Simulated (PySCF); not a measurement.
## Electronic structure of C₈H₁₃ClO in real space

```yaml
atoms:
  - { symbol: C, position_ang: [-2.2142, -1.0985, -0.1705] }
  - { symbol: C, position_ang: [-1.2538, 0.0756, -0.3474] }
  - { symbol: C, position_ang: [-1.9955, 1.4005, -0.1830] }
  - { symbol: C, position_ang: [-0.1133, -0.0238, 0.6612] }
  - { symbol: C, position_ang: [0.8701, -1.1962, 0.4855] }
  - { symbol: C, position_ang: [2.0506, -0.2183, 0.5958] }
  - { symbol: C, position_ang: [3.0371, -0.2577, -0.5116] }
  - { symbol: O, position_ang: [3.0247, -0.9030, -1.5040] }
  - { symbol: Cl, position_ang: [4.3452, 0.9221, -0.2446] }
  - { symbol: C, position_ang: [1.0552, 0.9646, 0.4916] }
  - { symbol: H, position_ang: [-3.0141, -1.0499, -0.9053] }
  - { symbol: H, position_ang: [-1.6933, -2.0447, -0.2919] }
  - { symbol: H, position_ang: [-2.6588, -1.0761, 0.8222] }
  - { symbol: H, position_ang: [-0.8282, 0.0325, -1.3561] }
  - { symbol: H, position_ang: [-2.4375, 1.4657, 0.8090] }
  - { symbol: H, position_ang: [-1.3199, 2.2421, -0.3134] }
  - { symbol: H, position_ang: [-2.7916, 1.4832, -0.9189] }
  - { symbol: H, position_ang: [-0.5215, 0.0112, 1.6730] }
  - { symbol: H, position_ang: [0.8357, -1.9754, 1.2425] }
  - { symbol: H, position_ang: [0.8171, -1.6494, -0.5023] }
  - { symbol: H, position_ang: [2.5650, -0.2411, 1.5555] }
  - { symbol: H, position_ang: [1.0714, 1.4331, -0.4904] }
  - { symbol: H, position_ang: [1.1648, 1.7303, 1.2547] }
```

Geometry: GFN2-xTB.

These are results of PBE0/pcSseg-1, SCF density, gas phase, non-relativistic in PySCF 2.14.0, not measurements.

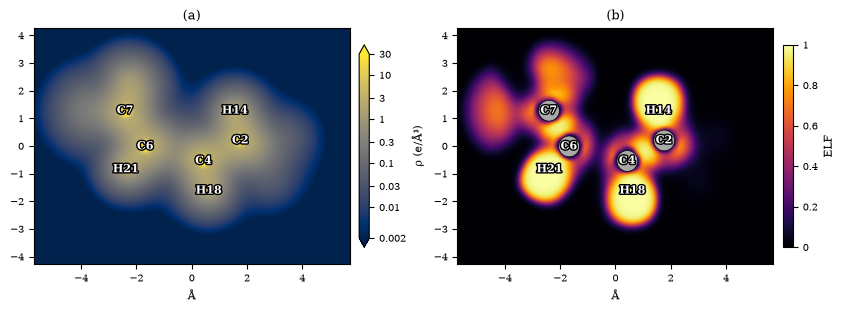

Figure 1. (a) electron density; (b) electron localisation function on the plane of atoms C7, C6 and H21. Grey discs cover the atomic cores in the ELF map.

### Interpret the plot.

The plane passes through C and H nuclei.
C–C (1.48 Å): the density is about 1.8 e/Å³ at the midpoint; the ELF peaks at about 0.95 between the atoms: a shared electron pair.
C–H (1.10 Å): ρ at the midpoint is about 2 e/Å³; the ELF climbs to about 1 towards the hydrogen, as it does in any bond to H; an ordinary covalent bond to hydrogen.
C–C (1.53 Å): ρ is about 1.7 e/Å³ halfway; the ELF peaks at about 0.95 between the atoms (a covalent bond).

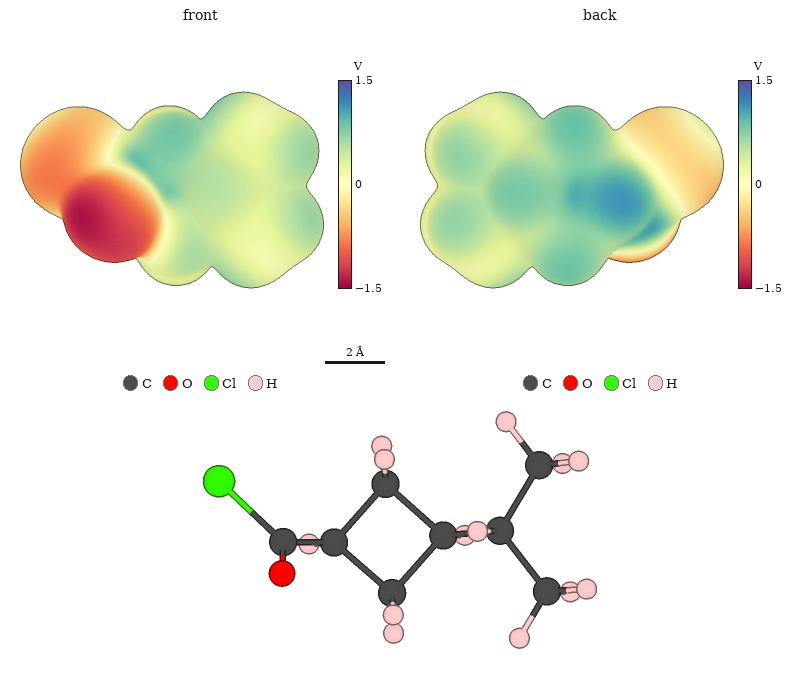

Figure 2. The electrostatic potential painted on the density surface at 0.002 e/bohr³, seen from the front and from behind; red is negative and blue positive. The bare structure is drawn below in the same view.

### Which sites attract a positive test charge, and which a negative one?

A positive charge is drawn to the negative regions and a negative charge to the positive ones. The most negative region (about −1.4 V, or −32 kcal/mol for a unit charge) lies over O8, the most positive (about +1.1 V, or +25 kcal/mol for a unit charge) over H21. Cl9 shows a σ-hole: about +0.2 V at the tip opposite its bond, against about −0.4 V, or −9 kcal/mol for a unit charge on its flanks. O8 is a likely acceptor of a hydrogen bond.

### What dipole moment does the calculation give?

Its dipole moment is 3.30 D.

The PBE0/pcSseg-1 NMR shielding run behind this (23 atoms in its input) took 3.2 min (wall time) on one thread (processor not recorded).
